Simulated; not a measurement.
**HfO₂: geometry relaxation (part 1 of 2)**

- system: HfO₂ (P-3m1, 3 atoms in the cell)
- method: DFT, PBE, plane waves, PAW

The run did not end well.

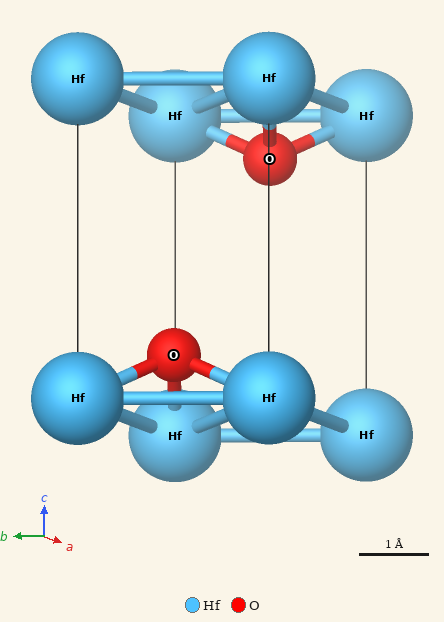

Fig. 1: The starting structure (ball-and-stick view of the cell of the calculation, seen at an oblique angle).

### Input file
```yaml
crystal:
  lattice:
    - [2.7732489263, 0.0, 0.0]
    - [-1.3866244632, 2.4017040212, 0.0]
    - [0.0, 0.0, 4.757848294]
  atoms:
    - { symbol: Hf, position: [0.0, 0.0, 0.0] }
    - { symbol: O, position: [0.3333333333, 0.6666666667, 0.1738101705] }
    - { symbol: O, position: [0.6666666667, 0.3333333333, 0.8261898295] }
  symmetry: { detect: false }
kpoints:
  mp_grid: { grid: [13, 13, 7] }
scf:
  occupations: { method: fermi_dirac, width: 0.08 }
hamiltonian:
  xc: pbe
  pseudopotentials: { kind: paw }
output:
  forces: true
  stress: true
relax:
  f_tol: 0.005
  max_steps: 30
  cell: { stress_tol: 0.32, fix: [volume] }
```

Run as:
```bash
dft run input.yaml --threads 1 --pin off --max-ram 3072MiB --backend cpu --events-out ev --progress --plain --runs-dir out
```

### Output
```
the start keeps a symmetry that the run doesn't impose, so 3 atoms are moved at random by 1.00e-2 Å, to let the relaxation leave a saddle point. relax.escape_saddle: false keeps them in place
Engine: dft, x86_64-unknown-linux-gnu
Pseudopotentials: kind: paw
Pseudopotential: Hf, paw, valence charge 26, recommended cutoff 420 eV (normal), Hf.paw
Pseudopotential: O, paw, valence charge 6, recommended cutoff 420 eV (normal), O.paw
Functional definition: PBE
  parameter kappa = 0.804
  parameter beta = 0.06672455060314922
  exchange = pbe_x(kappa = kappa, mu = beta*pi^2/3)
  correlation = pbe_c(beta = beta)
Crystal: 3 atoms, lattice volume = 31.690 Å³
Basis set: ecut = 420 eV, 615 PW (Γ), exchange–correlation on 40×40×64 points (8 copies of the dense FFT grid, shifted against one another)
Bands: 23, of which v1, the nominal top of the filled ones, is band 19 counted from 1 (18 counted from 0)
Symmetry: 1 space group operations
k-points: 592 of 1183 (time reversal used)
Non-local potential: Hf, projectors of the file, l = 0: 3, l = 1: 2, l = 2: 2, l = 3: 3
Non-local potential: O, projectors of the file, l = 0: 2, l = 1: 2, l = 2: 1
PAW form: soft (Blöchl's): semilocal exchange-correlation on the pseudo side does not see the compensation charge
PAW one-centre angular grid: Hf, 590 points (default); XC on 64 Gauss nodes
PAW one-centre angular grid: O, 110 points (default); XC on 64 Gauss nodes
Initial density: superposition of atomic densities (neutral atoms: chi_scale 0, normalization atom), corrected by the library's trained network
Initial wavefunctions: pseudopotential atomic-orbital guess
Functional: x = pbe(κ = 0.804, μ = 0.2195149727645171), c = pbe(β = 0.06672455060314922)
SCF iter   1: F=—  HF=-16853.069724 eV  |F-HF|=—  |Δ(HF+E_count)|=         —  Δρ=1.12e-2  dr2=5.04e-2  ethr=1.77e-3  ⟨swp⟩=6.1  Hψ=60587  notcnv=0
preconditioner: auto → none  [insulator: Δε(μ)=5.768 eV  Ē_g=19.295 eV  σ=0.080 eV  W_gap=1.00  n_scr=10 (ndim 8)  ℏωp=39.6 eV  f_vac=0.269  D(μ)=0.00/eV (n_scr^D=0)  ε∞_Penn≈5.2]
SCF iter   2: F=—  HF=-16853.059573 eV  |F-HF|=—  |Δ(HF+E_count)|=   1.02e-2  Δρ=4.08e-3  dr2=2.66e-3  ethr=1.33e-4  ⟨swp⟩=2.5  Hψ=30024  notcnv=0
SCF iter   3: F=—  HF=-16853.061926 eV  |F-HF|=—  |Δ(HF+E_count)|=   2.35e-3  Δρ=1.78e-3  dr2=4.90e-4  ethr=6.99e-6  ⟨swp⟩=2.0  Hψ=25439  notcnv=0
SCF iter   4: F=—  HF=-16853.062769 eV  |F-HF|=—  |Δ(HF+E_count)|=   8.43e-4  Δρ=7.23e-4  dr2=1.14e-4  ethr=1.29e-6  ⟨swp⟩=2.0  Hψ=24864  notcnv=0
SCF iter   5: F=—  HF=-16853.062848 eV  |F-HF|=—  |Δ(HF+E_count)|=   7.93e-5  Δρ=2.38e-4  dr2=7.13e-6  ethr=2.99e-7  ⟨swp⟩=2.0  Hψ=24254  notcnv=0
SCF iter   6: F=—  HF=-16853.062895 eV  |F-HF|=—  |Δ(HF+E_count)|=   4.69e-5  Δρ=8.85e-5  dr2=1.17e-6  ethr=1.88e-8  ⟨swp⟩=2.1  Hψ=22557  notcnv=0
SCF iter   7: F=—  HF=-16853.062897 eV  |F-HF|=—  |Δ(HF+E_count)|=   2.24e-6  Δρ=3.93e-5  dr2=4.62e-7  ethr=3.07e-9  ⟨swp⟩=2.2  Hψ=23678  notcnv=0
SCF iter   8: F=-16853.062897 eV  HF=-16853.062897 eV  |F-HF|=1.30e-8  |Δ(HF+E_count)|=   4.00e-8  Δρ=7.90e-6  dr2=8.01e-9  ethr=2.63e-10  ⟨swp⟩=4.0  Hψ=66970  notcnv=0
SCF 1 converged in 8 iterations: F = -16853.062897 eV  dr2 = 8.01e-9
  greatest PAW one-centre occupation: 0.999 electrons in one spin orbital (limit 2), on the Hf atom at site 0 (counted from 0), in its partial waves of l = 0
relax step   1: F+E_penalty+E_count = -16853.06289711 eV  Δ(F+E_penalty+E_count) = +0.000e0 eV  max|allowed force component| = 1.341e1 eV/Å  Δτ_max = 0.0000 Å  P = +197.770 GPa  Ω = 31.690 Å³  fix = [volume]  reactions: volume +197.770 GPa  (8 SCF iters, dr2 threshold 1.00e-7 eV, accepted)
Initial density: handed on by an earlier stage of this run
Initial wavefunctions: those handed on with the density
iter 1 solved again at ethr=2.62e-4 eV; its pass at ethr=3.10e-3 eV (dr2=9.97e-2 eV) is discarded
SCF iter   1: F=—  HF=-16857.245714 eV  |F-HF|=—  |Δ(HF+E_count)|=         —  Δρ=2.23e-2  dr2=1.01e-1  ethr=2.62e-4  ⟨swp⟩=1.8  Hψ=104450  notcnv=0
preconditioner: auto → none  [insulator: Δε(μ)=5.163 eV  Ē_g=19.081 eV  σ=0.080 eV  W_gap=1.00  n_scr=10 (ndim 8)  ℏωp=39.6 eV  f_vac=0.190  D(μ)=0.00/eV (n_scr^D=0)  ε∞_Penn≈5.3]
SCF iter   2: F=—  HF=-16857.220226 eV  |F-HF|=—  |Δ(HF+E_count)|=   2.55e-2  Δρ=7.38e-3  dr2=6.58e-3  ethr=2.62e-4  ⟨swp⟩=2.2  Hψ=25111  notcnv=0
SCF iter   3: F=—  HF=-16857.222618 eV  |F-HF|=—  |Δ(HF+E_count)|=   2.39e-3  Δρ=3.21e-3  dr2=1.38e-3  ethr=1.73e-5  ⟨swp⟩=2.0  Hψ=24912  notcnv=0
SCF iter   4: F=—  HF=-16857.223796 eV  |F-HF|=—  |Δ(HF+E_count)|=   1.18e-3  Δρ=1.92e-3  dr2=1.10e-3  ethr=3.63e-6  ⟨swp⟩=2.0  Hψ=24541  notcnv=0
SCF iter   5: F=—  HF=-16857.223546 eV  |F-HF|=—  |Δ(HF+E_count)|=   2.50e-4  Δρ=3.32e-4  dr2=2.19e-5  ethr=2.89e-6  ⟨swp⟩=2.0  Hψ=21548  notcnv=0
SCF iter   6: F=—  HF=-16857.223566 eV  |F-HF|=—  |Δ(HF+E_count)|=   2.02e-5  Δρ=1.80e-4  dr2=6.21e-6  ethr=5.77e-8  ⟨swp⟩=2.0  Hψ=26718  notcnv=0
SCF iter   7: F=—  HF=-16857.223564 eV  |F-HF|=—  |Δ(HF+E_count)|=   1.44e-6  Δρ=7.73e-5  dr2=1.46e-6  ethr=1.63e-8  ⟨swp⟩=2.0  Hψ=22473  notcnv=0
SCF iter   8: F=-16857.223564 eV  HF=-16857.223564 eV  |F-HF|=5.17e-9  |Δ(HF+E_count)|=   4.73e-7  Δρ=1.81e-5  dr2=3.82e-8  ethr=7.89e-10  ⟨swp⟩=4.3  Hψ=72838  notcnv=0
SCF 2 converged in 8 iterations: F = -16857.223564 eV  dr2 = 3.82e-8
relax step   2: F+E_penalty+E_count = -16857.22356384 eV  Δ(F+E_penalty+E_count) = -4.161e0 eV  max|allowed force component| = 6.641e0 eV/Å  Δτ_max = 0.1673 Å  P = +122.256 GPa  Ω = 31.690 Å³  energy of the carried Pulay correction = +1.141e-14 eV  fix = [volume]  reactions: volume +122.256 GPa  (8 SCF iters, dr2 threshold 3.00e-7 eV, accepted)
iter 1 solved again at ethr=9.39e-5 eV; its pass at ethr=3.10e-3 eV (dr2=3.57e-2 eV) is discarded
SCF iter   1: F=—  HF=-16858.902793 eV  |F-HF|=—  |Δ(HF+E_count)|=         —  Δρ=1.38e-2  dr2=3.57e-2  ethr=9.39e-5  ⟨swp⟩=1.6  Hψ=103893  notcnv=0
preconditioner: auto → none  [insulator: Δε(μ)=4.474 eV  Ē_g=18.811 eV  σ=0.080 eV  W_gap=1.00  n_scr=8 (ndim 8)  ℏωp=39.6 eV  f_vac=0.111  D(μ)=0.00/eV (n_scr^D=0)  ε∞_Penn≈5.4]
SCF iter   2: F=—  HF=-16858.894878 eV  |F-HF|=—  |Δ(HF+E_count)|=   7.91e-3  Δρ=4.38e-3  dr2=2.58e-3  ethr=9.39e-5  ⟨swp⟩=2.0  Hψ=24971  notcnv=0
SCF iter   3: F=—  HF=-16858.896103 eV  |F-HF|=—  |Δ(HF+E_count)|=   1.22e-3  Δρ=2.23e-3  dr2=7.13e-4  ethr=6.78e-6  ⟨swp⟩=2.0  Hψ=24862  notcnv=0
SCF iter   4: F=—  HF=-16858.896634 eV  |F-HF|=—  |Δ(HF+E_count)|=   5.31e-4  Δρ=1.51e-3  dr2=6.94e-4  ethr=1.88e-6  ⟨swp⟩=2.0  Hψ=24876  notcnv=0
SCF iter   5: F=—  HF=-16858.896489 eV  |F-HF|=—  |Δ(HF+E_count)|=   1.46e-4  Δρ=2.03e-4  dr2=7.81e-6  ethr=1.83e-6  ⟨swp⟩=2.0  Hψ=22198  notcnv=0
SCF iter   6: F=—  HF=-16858.896482 eV  |F-HF|=—  |Δ(HF+E_count)|=   6.79e-6  Δρ=1.11e-4  dr2=2.56e-6  ethr=2.05e-8  ⟨swp⟩=2.3  Hψ=27271  notcnv=0
SCF iter   7: F=—  HF=-16858.896481 eV  |F-HF|=—  |Δ(HF+E_count)|=   4.26e-7  Δρ=5.72e-5  dr2=7.90e-7  ethr=6.75e-9  ⟨swp⟩=2.0  Hψ=23190  notcnv=0
SCF iter   8: F=-16858.896481 eV  HF=-16858.896481 eV  |F-HF|=5.05e-8  |Δ(HF+E_count)|=   1.63e-7  Δρ=2.11e-5  dr2=8.63e-8  ethr=7.89e-10  ⟨swp⟩=5.2  Hψ=61146  notcnv=0
SCF 3 converged in 8 iterations: F = -16858.896481 eV  dr2 = 8.63e-8
relax step   3: F+E_penalty+E_count = -16858.89648125 eV  Δ(F+E_penalty+E_count) = -1.673e0 eV  max|allowed force component| = 3.083e0 eV/Å  Δτ_max = 0.1136 Å  P = +80.953 GPa  Ω = 31.690 Å³  energy of the carried Pulay correction = +8.579e-17 eV  fix = [volume]  reactions: volume +80.953 GPa  (8 SCF iters, dr2 threshold 3.00e-7 eV, accepted)
Basis set: ecut = 420 eV, 601 PW (Γ), exchange–correlation on 40×40×64 points (8 copies of the dense FFT grid, shifted against one another)
iter 1 solved again at ethr=3.78e-5 eV; its pass at ethr=3.10e-3 eV (dr2=1.44e-2 eV) is discarded
SCF iter   1: F=—  HF=-16859.608872 eV  |F-HF|=—  |Δ(HF+E_count)|=         —  Δρ=8.94e-3  dr2=1.54e-2  ethr=3.78e-5  ⟨swp⟩=2.1  Hψ=110221  notcnv=0
preconditioner: auto → none  [insulator: Δε(μ)=3.901 eV  Ē_g=18.572 eV  σ=0.080 eV  W_gap=1.00  n_scr=8 (ndim 8)  ℏωp=39.6 eV  f_vac=0.053  D(μ)=0.00/eV (n_scr^D=0)  ε∞_Penn≈5.5]
SCF iter   2: F=—  HF=-16859.606046 eV  |F-HF|=—  |Δ(HF+E_count)|=   2.83e-3  Δρ=3.35e-3  dr2=1.14e-3  ethr=3.78e-5  ⟨swp⟩=2.0  Hψ=26238  notcnv=0
SCF iter   3: F=—  HF=-16859.606972 eV  |F-HF|=—  |Δ(HF+E_count)|=   9.27e-4  Δρ=1.57e-3  dr2=4.82e-4  ethr=2.99e-6  ⟨swp⟩=2.0  Hψ=24865  notcnv=0
SCF iter   4: F=—  HF=-16859.607122 eV  |F-HF|=—  |Δ(HF+E_count)|=   1.50e-4  Δρ=1.00e-3  dr2=2.40e-4  ethr=1.27e-6  ⟨swp⟩=2.2  Hψ=25454  notcnv=0
SCF iter   5: F=—  HF=-16859.607058 eV  |F-HF|=—  |Δ(HF+E_count)|=   6.36e-5  Δρ=1.32e-4  dr2=2.99e-6  ethr=6.32e-7  ⟨swp⟩=2.0  Hψ=22492  notcnv=0
SCF iter   6: F=—  HF=-16859.607060 eV  |F-HF|=—  |Δ(HF+E_count)|=   1.80e-6  Δρ=7.99e-5  dr2=1.30e-6  ethr=7.88e-9  ⟨swp⟩=3.0  Hψ=35358  notcnv=0
SCF iter   7: F=-16859.607060 eV  HF=-16859.607060 eV  |F-HF|=2.34e-7  |Δ(HF+E_count)|=   5.57e-8  Δρ=3.54e-5  dr2=2.79e-7  ethr=7.89e-10  ⟨swp⟩=4.7  Hψ=75568  notcnv=0
SCF 4 converged in 7 iterations: F = -16859.607060 eV  dr2 = 2.79e-7
relax step   4: F+E_penalty+E_count = -16859.60705967 eV  Δ(F+E_penalty+E_count) = -7.106e-1 eV  max|allowed force component| = 1.317e0 eV/Å  Δτ_max = 0.0658 Å  P = +58.066 GPa  Ω = 31.690 Å³  energy of the carried Pulay correction = +8.579e-17 eV  fix = [volume]  reactions: volume +58.066 GPa  (7 SCF iters, dr2 threshold 3.00e-7 eV, accepted)
Basis set: ecut = 420 eV, 613 PW (Γ), exchange–correlation on 40×40×64 points (8 copies of the dense FFT grid, shifted against one another)
iter 1 solved again at ethr=3.36e-5 eV; its pass at ethr=3.10e-3 eV (dr2=1.28e-2 eV) is discarded
SCF iter   1: F=—  HF=-16859.890620 eV  |F-HF|=—  |Δ(HF+E_count)|=         —  Δρ=7.83e-3  dr2=1.36e-2  ethr=3.36e-5  ⟨swp⟩=2.1  Hψ=111522  notcnv=0
preconditioner: auto → none  [insulator: Δε(μ)=3.400 eV  Ē_g=18.364 eV  σ=0.080 eV  W_gap=1.00  n_scr=8 (ndim 8)  ℏωp=39.6 eV  f_vac=0.026  D(μ)=0.00/eV (n_scr^D=0)  ε∞_Penn≈5.6]
SCF iter   2: F=—  HF=-16859.888690 eV  |F-HF|=—  |Δ(HF+E_count)|=   1.93e-3  Δρ=3.83e-3  dr2=2.01e-3  ethr=3.36e-5  ⟨swp⟩=2.0  Hψ=25933  notcnv=0
SCF iter   3: F=—  HF=-16859.889159 eV  |F-HF|=—  |Δ(HF+E_count)|=   4.68e-4  Δρ=2.17e-3  dr2=1.08e-3  ethr=5.28e-6  ⟨swp⟩=2.0  Hψ=24896  notcnv=0
SCF iter   4: F=—  HF=-16859.889144 eV  |F-HF|=—  |Δ(HF+E_count)|=   1.45e-5  Δρ=7.14e-4  dr2=6.47e-5  ethr=2.83e-6  ⟨swp⟩=2.0  Hψ=22350  notcnv=0
SCF iter   5: F=—  HF=-16859.889186 eV  |F-HF|=—  |Δ(HF+E_count)|=   4.21e-5  Δρ=1.17e-4  dr2=2.73e-6  ethr=1.70e-7  ⟨swp⟩=2.2  Hψ=26143  notcnv=0
SCF iter   6: F=—  HF=-16859.889187 eV  |F-HF|=—  |Δ(HF+E_count)|=   4.64e-7  Δρ=5.87e-5  dr2=7.58e-7  ethr=7.18e-9  ⟨swp⟩=3.4  Hψ=35707  notcnv=0
SCF iter   7: F=-16859.889187 eV  HF=-16859.889187 eV  |F-HF|=1.18e-7  |Δ(HF+E_count)|=   2.58e-8  Δρ=2.67e-5  dr2=1.56e-7  ethr=7.89e-10  ⟨swp⟩=6.0  Hψ=64447  notcnv=0
SCF 5 converged in 7 iterations: F = -16859.889187 eV  dr2 = 1.56e-7
relax step   5: F+E_penalty+E_count = -16859.88918650 eV  Δ(F+E_penalty+E_count) = -2.821e-1 eV  max|allowed force component| = 3.399e-1 eV/Å  Δτ_max = 0.0370 Å  P = +43.149 GPa  Ω = 31.690 Å³  energy of the carried Pulay correction = -4.289e-17 eV  fix = [volume]  reactions: volume +43.149 GPa  (7 SCF iters, dr2 threshold 3.00e-7 eV, accepted)
iter 1 solved again at ethr=7.84e-6 eV; its pass at ethr=3.10e-3 eV (dr2=2.98e-3 eV) is discarded
```

Cost: the run behind this (3 atoms in its input) was stopped at its time limit after 3.6 min of wall time on one thread of Intel Xeon Platinum 8375C (Ice Lake), with a peak memory of 0.73 GiB. The host was shared, so the time is rough. The program was a development build.
